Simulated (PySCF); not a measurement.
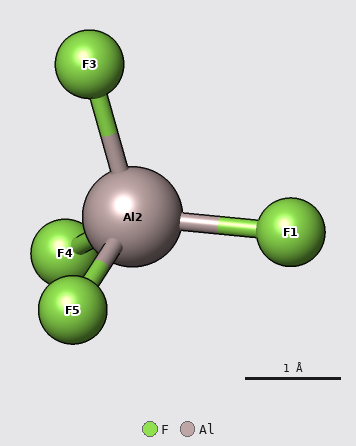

The input geometry (ball-and-stick view, seen at a tilt; atoms are numbered from 1 in the order of the input). Sticks mark near contacts.

**AlF$_{4}$ (charge −1): NMR shielding calculation**

AlF$_{4}$ (fluoroaluminate), charge −1, computed with GIAO PBE0/pcSseg-1 NMR shielding, non-relativistic, gas phase (PySCF 2.14.0).

The geometry comes from this level: GFN2-xTB, MD frame at 7500 fs, 450 K. Figures and captions count atoms from 1; the log counts them from 0 in places.

## Input
```
{"job": {"kind": "nmr", "xc": "PBE0", "basis": "pcSseg-1", "pop": false}, "charge": -1, "multiplicity": 1}
F     -2.064020    -0.000566     1.209974
Al    -1.023395    -0.499692     2.454664
F     -0.360318     0.918809     3.181788
F     -1.474507    -1.557574     3.638983
F      0.245761    -1.159976     1.562280
```

The first line tells a small driver script what to run in PySCF; the rest is the geometry in Å.

Hardware: 1 CPU thread, shared host.

Run as:
```bash
OMP_NUM_THREADS=1 python <driver script> task.json out
```

## Output
```
coarse grid: 5968 points
cycle   1  E = -641.4205484403  dE =  4.447e-04  |g| = 1.132e+00  |ddm| = 2.024e+00
cycle   2  E = -641.2469901559  dE =  1.736e-01  |g| = 1.618e+00  |ddm| = 1.234e+00
cycle   3  E = -641.6127512247  dE = -3.658e-01  |g| = 1.952e-02  |ddm| = 7.335e-01
cycle   4  E = -641.6127635564  dE = -1.233e-05  |g| = 1.729e-02  |ddm| = 1.897e-02
cycle   5  E = -641.6128036916  dE = -4.014e-05  |g| = 3.677e-03  |ddm| = 8.484e-03
cycle   6  E = -641.6128057054  dE = -2.014e-06  |g| = 4.150e-04  |ddm| = 2.218e-03
final grid: 58312 points
cycle   7  E = -641.6631534667  dE = -4.531e-05  |g| = 1.668e-03  |ddm| = 8.464e-03
cycle   8  E = -641.6631535131  dE = -4.636e-08  |g| = 1.534e-03  |ddm| = 1.295e-03
cycle   9  E = -641.6631538073  dE = -2.943e-07  |g| = 4.209e-04  |ddm| = 7.975e-04
cycle  10  E = -641.6631538315  dE = -2.414e-08  |g| = 3.881e-05  |ddm| = 1.856e-04
cycle  11  E = -641.6631538317  dE = -1.767e-10  |g| = 8.101e-06  |ddm| = 2.175e-05
```

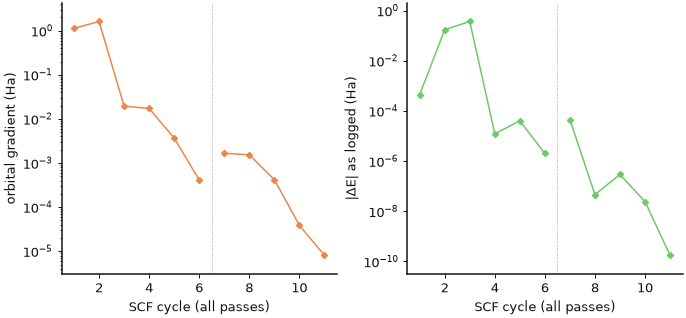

Convergence of the self-consistent field: orbital gradient and size of the energy change against the SCF cycle. The dotted line marks the change from a coarse to the final integration grid. The first 6 cycles use a coarse grid, the final grid takes over at cycle 7, and the field converges after 11 cycles in all.

```
converged SCF energy = -641.6631538317

GIAO shielding tensors (ppm)
atom      isotropic    diamagn.    paramagn.     s11        s22        s33       span
  0 F      382.512     474.092     -91.579    340.986    349.352    457.199    116.213
  1 Al     516.737     793.204    -276.467    504.009    508.645    537.556     33.547
  2 F      385.518     473.643     -88.126    347.658    350.460    458.435    110.777
  3 F      385.006     471.680     -86.674    345.187    351.301    458.529    113.342
  4 F      383.269     474.653     -91.384    345.487    348.731    455.589    110.102
```

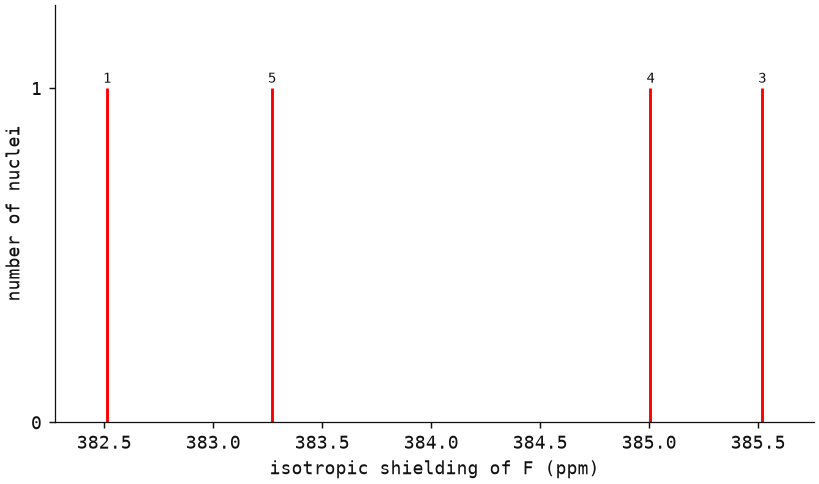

Isotropic shieldings of the fluorine nuclei in this fixed geometry, labelled by atom number; shielding grows to the right, so chemical shift grows to the left. The least shielded is F1 (382.5 ppm), the most shielded F3 (385.5 ppm).

## Results in brief

- outcome: converged
- total energy: −641.663154 hartree
- HOMO: −4.71 eV
- LUMO: 5.71 eV
- isotropic shielding, F: 382.5 to 385.5 ppm
- isotropic shielding, Al: 516.7 ppm
- wall time: 4.7 s
- peak memory: 0.41 GiB

Hardware: one thread of Arm Neoverse N1. The machine was shared with other jobs.
